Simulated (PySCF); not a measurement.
```xyz
2

In    0.0000    0.0000   -0.2556
O     0.0000    0.0000    1.8364
```

Core potentials replace the inner electrons of In.

Computed with PBE0/def2-TZVPPD, non-relativistic Hamiltonian with scalar-relativistic core potentials where named, at a bond length of 2.092 Å (PySCF).

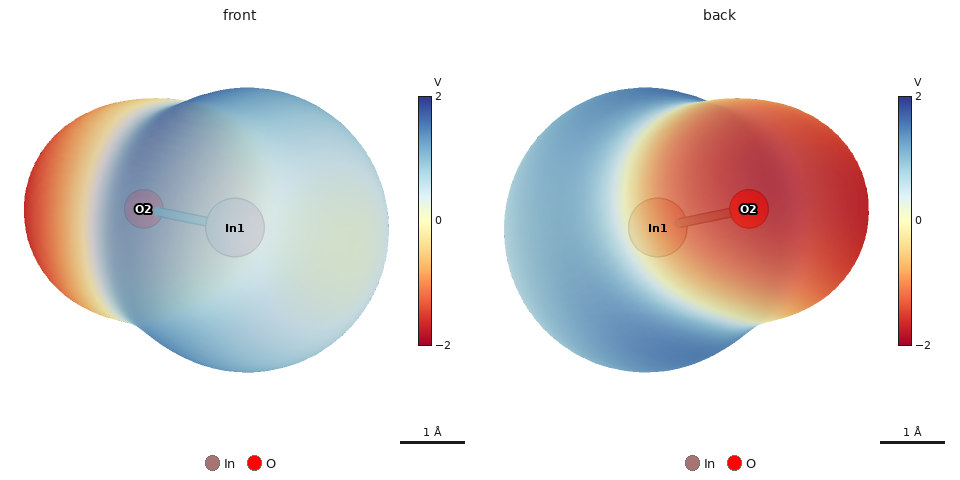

InO (doublet). The electrostatic potential painted on the density surface at 0.001 e/bohr³, seen from the front and from behind; red is negative and blue positive.

Which sites attract a positive test charge, and which a negative one?

A positive charge is drawn to the negative regions and a negative charge to the positive ones. The most negative region (about −1.8 V, or −42 kcal/mol for a unit charge) lies over O2, the most positive (about +1.6 V, or +37 kcal/mol for a unit charge) over In1. O2 is a likely acceptor of a hydrogen bond.
